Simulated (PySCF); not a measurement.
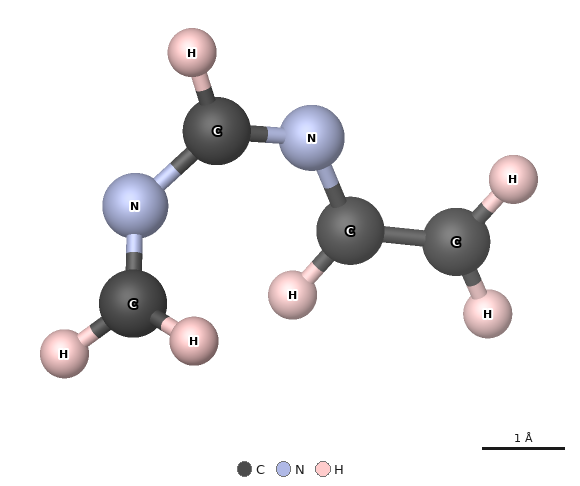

Starting structure of C$_{4}$H$_{6}$N$_{2}$. A ball-and-stick model, seen at a tilt.

The start comes from GFN2-xTB.

Theory: PBE0-D3(BJ)/def2-SVP geometry optimisation, gas phase in PySCF 2.14.0, density-fitted response routines.

```xyz
12

C     1.6697   -1.3620   -0.8094
C     0.6728   -0.5292   -0.5250
N     0.9307    0.7538   -0.1054
C     0.0507    1.5027    0.4300
N    -1.2738    1.2550    0.5748
C    -1.8696    0.3124    1.1457
H     1.4846   -2.3665   -1.1446
H     2.6928   -1.0541   -0.6877
H    -0.3666   -0.8512   -0.6366
H     0.3394    2.5208    0.6709
H    -1.3948   -0.3851    1.8394
H    -2.9347    0.2027    0.9865
```

Where does the relaxation end?

H11 moves most after the best rigid fit: 0.37 Å. Largest moves by element: H 0.37 Å, N 0.24 Å, C 0.12 Å. Among the contacts that change: C4–N5 1.355 → 1.388 Å, C6–H12 1.083 → 1.100 Å, C1–H7 1.075 → 1.092 Å, C2–N3 1.374 → 1.390 Å. Among the angles between lasting bonds that change: C4–N5–C6 130.6° → 123.6°, C2–N3–C4 123.2° → 121.1°. Among other motions, groups turn about C4–N5 by about 25°. After 10 geometry steps the energy has fallen by 2.61 kcal/mol. The largest force component goes from 0.65 to 0.02 eV/Å.

The structure at the end:

```xyz
12

C     1.7295   -1.3920   -0.8466
C     0.7292   -0.5373   -0.5971
N     0.9688    0.7098   -0.0324
C     0.0113    1.4276    0.4081
N    -1.3471    1.1447    0.3796
C    -1.9227    0.3949    1.2165
H     1.5367   -2.3680   -1.2959
H     2.7582   -1.1226   -0.5943
H    -0.3033   -0.8148   -0.8592
H     0.2385    2.4396    0.7793
H    -1.3963   -0.0878    2.0608
H    -3.0016    0.2054    1.1201
```

After the run, drawn alike:

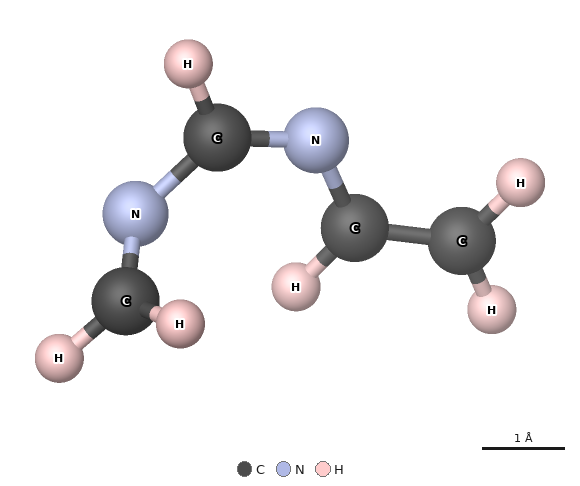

The PBE0-D3(BJ)/def2-SVP geometry optimisation behind this (12 atoms in its input) needed 76 s of wall time on one thread (processor not recorded).
